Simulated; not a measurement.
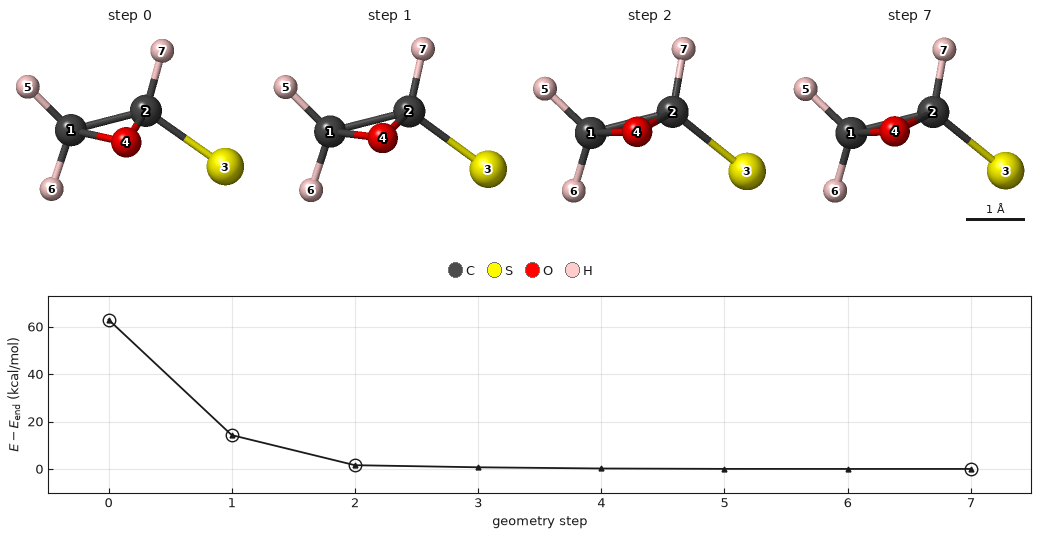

Frames of a relaxation of C2H3OS (charge −1), marked on the history of the run. Style: ball-and-stick. Shown at a tilt.



Theory: RKS PBE-D4/def2-SVPD.

Input file:
```yaml
crystal:
  periodic: [false, false, false]
  atoms:
    - {symbol: C, position_ang: [-0.122184, 1.141477, -0.417668]}
    - {symbol: C, position_ang: [0.171134, -0.117331, -0.010659]}
    - {symbol: S, position_ang: [-0.800563, -1.285759, 0.787642]}
    - {symbol: O, position_ang: [0.111377, 0.746018, 0.915435]}
    - {symbol: H, position_ang: [0.626183, 1.748532, -0.914808]}
    - {symbol: H, position_ang: [-1.101508, 1.585815, -0.265246]}
    - {symbol: H, position_ang: [1.171965, -0.515635, -0.189106]}
basis:
  gaussian: {orbitals: def2-SVPD}
total_charge: -1
hamiltonian: {xc: pbe, dispersion: d4}
relax: {f_tol: 0.03, max_steps: 250}
```

Run as
```bash
dft run in.yaml --threads 2 --pin off --events-out ev --progress --plain --max-ram 4352MiB
```

### What happens along the run?

The energy falls by 63.0 kcal/mol in 7 geometry steps. Largest force component: 9 eV/Å at the start, 0.0091 eV/Å at the end. O4 moves most after the best rigid fit: 0.43 Å. Largest moves by element: O 0.43 Å, S 0.32 Å, C 0.18 Å, H 0.16 Å. Among the contacts that change: S3–O4 2.231 → 2.857 Å, C2–O4 1.268 → 1.508 Å, C1–C2 1.355 → 1.481 Å, C2–S3 1.717 → 1.764 Å. Bond angles that change, for instance: S3–C2–O4 95.6° → 121.4°, O4–C1–H6 97.6° → 115.3°, C2–C1–O4 54.5° → 62.4°. Cost: 13 s on 2 threads of Arm Neoverse V2, with other jobs on the host. From step 0 to 1: O4 moves most (0.20 Å), energy −48.7 kcal/mol. From step 1 to 2: O4 moves most (0.20 Å), energy −12.7 kcal/mol. From step 2 to 7: H5 moves most (0.05 Å), energy −1.58 kcal/mol.
